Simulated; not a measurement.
# Calculations on GaNH$_{6}$O

## 1. Relaxation

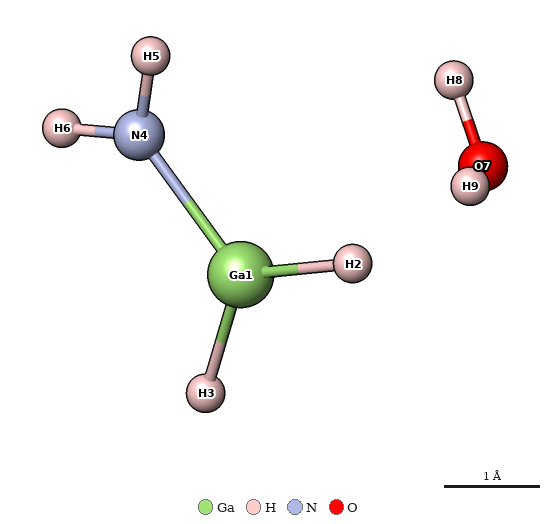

Starting structure of GaNH6O. Style: ball-and-stick. Shown face on.

The run was meant to prepare an end point of a later path (reaction) calculation, from a guessed geometry; whether the relaxed structure still is that end point isn't judged here.

The calculation used RKS PBE0/def2-SVPD.

Input file:
```yaml
crystal:
  periodic: [false, false, false]
  atoms:
    - { symbol: Ga, position_ang: [0.027069, -0.172887, -0.16587] }
    - { symbol: H, position_ang: [-0.102702, -0.295945, 1.395322] }
    - { symbol: H, position_ang: [1.346388, -0.118888, -0.985754] }
    - { symbol: "N", position_ang: [-1.558929, -0.210304, -1.058834] }
    - { symbol: H, position_ang: [-2.461619, -0.311463, -0.616859] }
    - { symbol: H, position_ang: [-1.642615, -0.167664, -2.065299] }
    - { symbol: O, position_ang: [-0.26838, 2.395764, 1.324581] }
    - { symbol: H, position_ang: [-1.16752, 2.593442, 1.039491] }
    - { symbol: H, position_ang: [-0.337592, 1.517846, 1.76302] }
basis:
  gaussian: { orbitals: def2-SVPD }
hamiltonian:
  xc: pbe0
relax:
  f_tol: 0.03
  max_steps: 50
```

Command:
```bash
dft run input.yaml --threads 4 --pin off --max-ram 5120MiB --backend cpu --events-out ev --progress --plain --runs-dir out
```

Q: Where does the relaxation end?

A: H8 moves most after the best rigid fit: 1.06 Å. By element the largest moves are H 1.06 Å, O 0.67 Å, N 0.56 Å, Ga 0.26 Å. Among the contacts that change: Ga1–H8 3.245 → 2.266 Å, Ga1–O7 2.984 → 2.199 Å, Ga1–N4 1.820 → 1.894 Å, O7–H8 0.964 → 0.990 Å. New bonds form, among them: Ga1–O7 (2.98 → 2.20 Å). Bond angles that change, for instance: Ga1–N4–H5 124.5° → 118.8°, H8–O7–H9 104.4° → 107.9°, H5–N4–H6 111.5° → 108.4°. The energy falls by 9.00 kcal/mol in 12 accepted moves (13 points after the start). The largest force component goes from 0.83 to 0.01 eV/Å. The line search rejected the trial step at point 1 of the run, counted from 0.

Step by step:

```
step  E − E(0), kcal/mol  largest force component, eV/Å      note
   0                0.00                         0.8320          
   1                1.85                         2.0703  rejected
   2               -0.77                         0.7355          
   3               -1.62                         0.9320          
   4               -2.56                         1.1823          
   5               -5.15                         0.4314          
   6               -6.20                         0.8661          
   7               -7.21                         0.5605          
   8               -7.93                         0.3377          
   9               -8.40                         0.8110          
  10               -8.86                         0.2941          
  11               -8.96                         0.1218          
  12               -9.00                         0.0963          
  13               -9.00                         0.0104
```

The structure at the end:

```xyz
9

Ga    0.0805   -0.0842    0.0726
H     0.0089   -0.9124    1.4037
H     1.3459    0.1269   -0.8186
N    -1.5951    0.2500   -0.7451
H    -2.3974   -0.2995   -0.4572
H    -1.6374    0.3742   -1.7508
O    -0.3036    1.9444    0.8283
H    -1.1494    1.8013    0.3340
H    -0.5183    2.0292    1.7629
```

The end point in the same view:

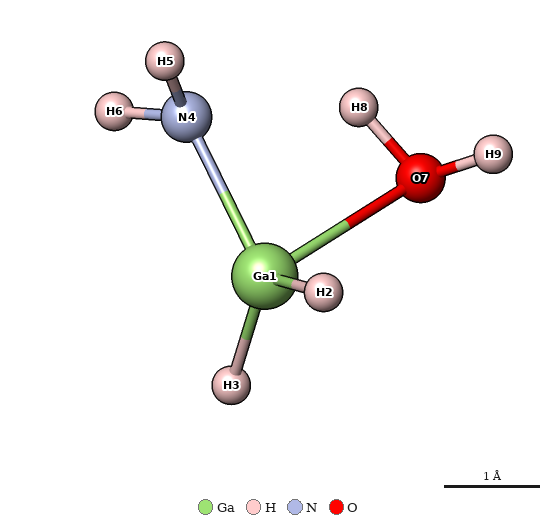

## 2. Relaxation

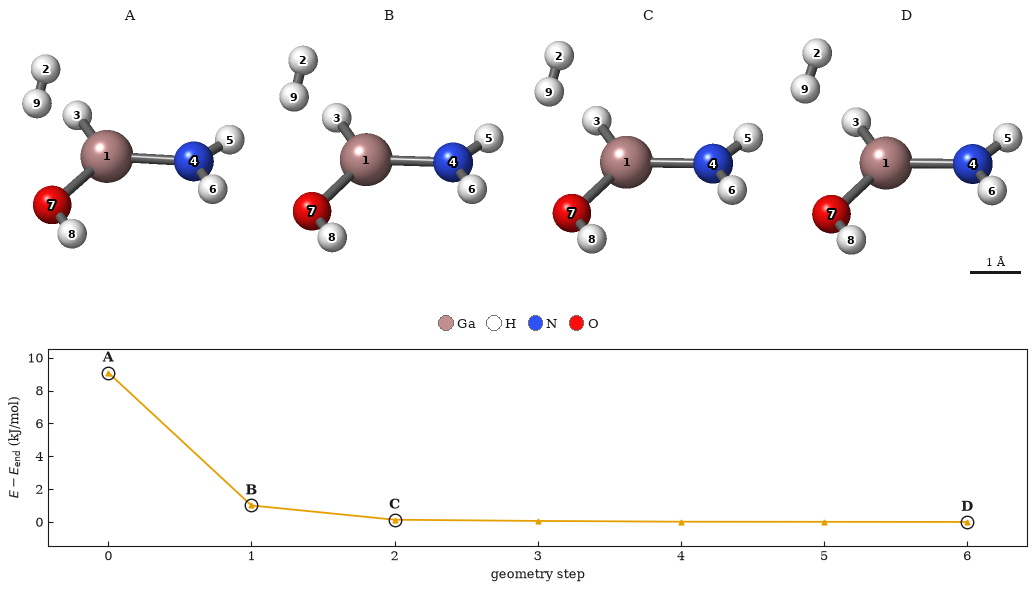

Frames of a relaxation of GaNH6O, marked on the history of the run. Style: ball-and-stick. Shown at a tilt.

The run was meant to prepare an end point of a later path (reaction) calculation, from a guessed geometry; whether the relaxed structure still is that end point isn't judged here.

Method: RKS PBE0/def2-SVPD.

The input:
```yaml
crystal:
  periodic: [false, false, false]
  atoms:
    - { symbol: Ga, position_ang: [-0.130074, 0.494684, -0.397912] }
    - { symbol: H, position_ang: [-0.034093, 0.042131, 2.336164] }
    - { symbol: H, position_ang: [1.188518, -0.306081, -0.494467] }
    - { symbol: "N", position_ang: [-1.728935, -0.054296, -1.050689] }
    - { symbol: H, position_ang: [-1.864437, -0.907267, -1.574961] }
    - { symbol: H, position_ang: [-2.580942, 0.488582, -0.998857] }
    - { symbol: O, position_ang: [-0.088879, 2.115412, 0.375467] }
    - { symbol: H, position_ang: [-0.895376, 2.634625, 0.335526] }
    - { symbol: H, position_ang: [-0.031683, 0.722109, 2.099529] }
basis:
  gaussian: { orbitals: def2-SVPD }
hamiltonian:
  xc: pbe0
relax:
  f_tol: 0.03
  max_steps: 50
```

Command:
```bash
dft run input.yaml --threads 4 --pin off --max-ram 5120MiB --backend cpu --events-out ev --progress --plain --runs-dir out
```

Describe the path.

The largest moves after the best rigid fit, 0.40 Å, are those of H2 and H9. Largest moves by element: H 0.40 Å, O 0.23 Å, Ga 0.16 Å, N 0.07 Å. Some distances before and after: H2–H9 0.720 → 0.762 Å. After 6 geometry steps the energy has fallen by 9.09 kJ/mol. The largest force component goes from 1.7 to 0.022 eV/Å. The run took 16 s on 4 threads of Arm Neoverse V1, on a shared host, peak memory 0.31 GiB. From step 0 to 1: H2 moves most (0.20 Å), energy −8.09 kJ/mol. From step 1 to 2: H9 moves most (0.16 Å), energy −0.87 kJ/mol. From step 2 to 6: H9 moves most (0.09 Å), energy −0.14 kJ/mol.

| step | E − E(0), kJ/mol | largest force component, eV/Å |
| --- | --- | --- |
| 0 | 0.00 | 1.7169 |
| 1 | -8.09 | 0.0864 |
| 2 | -8.96 | 0.0797 |
| 3 | -9.03 | 0.0608 |
| 4 | -9.08 | 0.0530 |
| 5 | -9.08 | 0.0416 |
| 6 | -9.09 | 0.0215 |

Limits of the set-up: the start holds two separate molecules, 2.2 Å apart at their closest, whose relative position is a soft coordinate and is computed without a dispersion correction.

## 3. Path

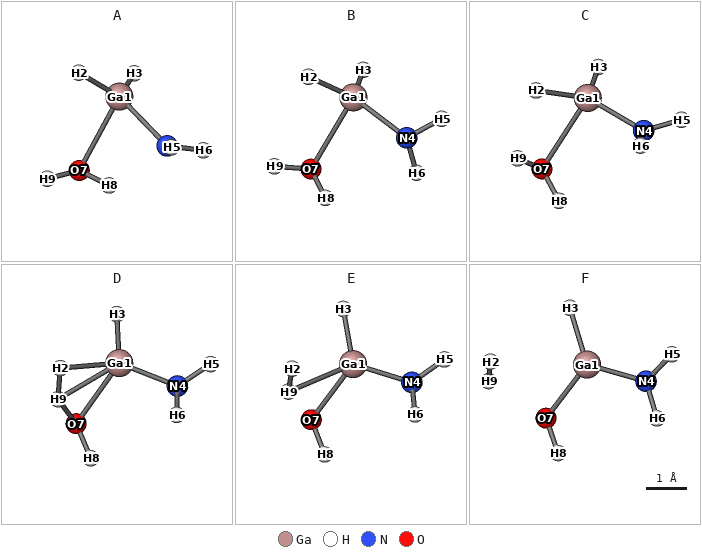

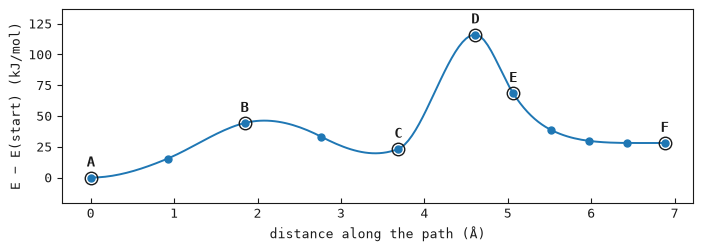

A nudged-elastic-band calculation for GaNH6O. Images are numbered from 0 (start) to 10 (end). Frames A to F are images 0, 2, 4, 5, 6, 10. The picture is a ball-and-stick view, seen at a tilt.

The calculation used RKS PBE0/def2-SVPD. Set-up: 9 movable images; climbing image; force threshold 0.03 eV/Å; iteration limit 60; starting path through a guess of the saddle point.

Describe the mechanism and the energy profile.

Answer. The path has more than one stage, and so few images may leave a stage unresolved. Breaking: Ga1–H2 (1.57 → 1.84 at the top → 3.32 Å), O7–H9 (0.96 → 1.30 at the top → 2.82 Å). Forming: H2–H9 (3.01 → 1.00 at the top → 0.76 Å). Forward barrier 116.2 kJ/mol, backward barrier 88.1 kJ/mol, with image 5 at the top; the reaction energy is +28.1 kJ/mol. The profile has 2 maxima (images 2, 5) with a dip at image 4 (+23.3 kJ/mol), so the process runs in steps. The band converged in 27 iterations. The largest component of the band force went from 5.9 to 0.013 eV/Å. The climbing image converged on the top of the path. Its vibrational analysis gives one imaginary mode (1225i cm⁻¹), as a transition state must have.
